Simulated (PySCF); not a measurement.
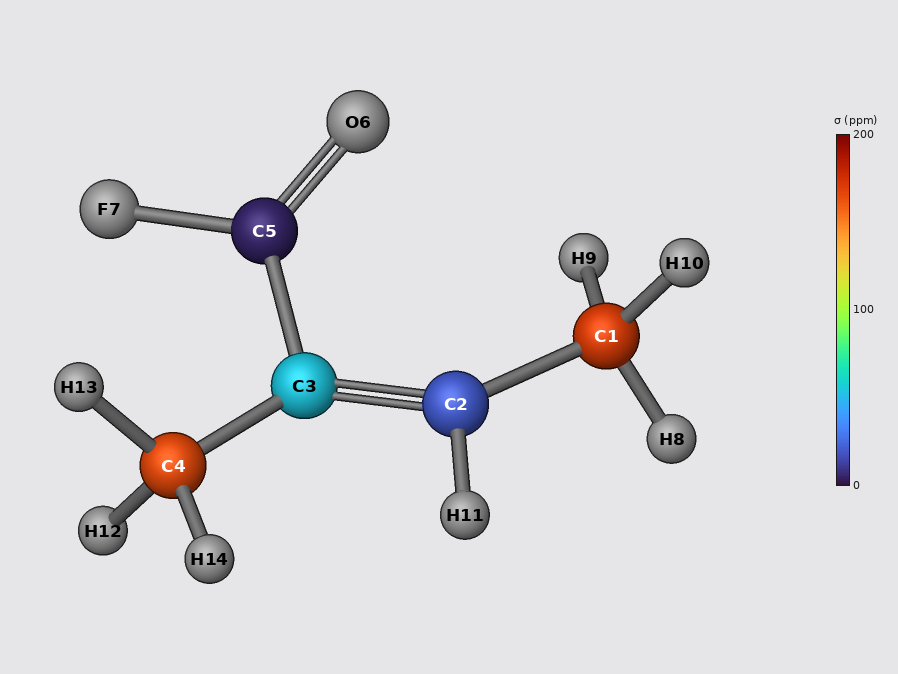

Atoms are coloured by their isotropic NMR shieldings (C only, the others grey). Geometry: a frame of a GFN2-xTB molecular-dynamics simulation, not a minimum. Properties computed with GIAO PBE0/pcSseg-1 NMR shielding, non-relativistic, gas phase (PySCF 2.14.0).

List the isotropic NMR shieldings of the C atoms.

```json
{"atom": "C1", "σ (ppm)": "169.3"}
{"atom": "C2", "σ (ppm)": "21.3"}
{"atom": "C3", "σ (ppm)": "54.5"}
{"atom": "C4", "σ (ppm)": "164.5"}
{"atom": "C5", "σ (ppm)": "6.2"}
```

The PBE0/pcSseg-1 NMR shielding run behind this (14 atoms in its input) took 42 s (wall time) on one thread (processor not recorded).
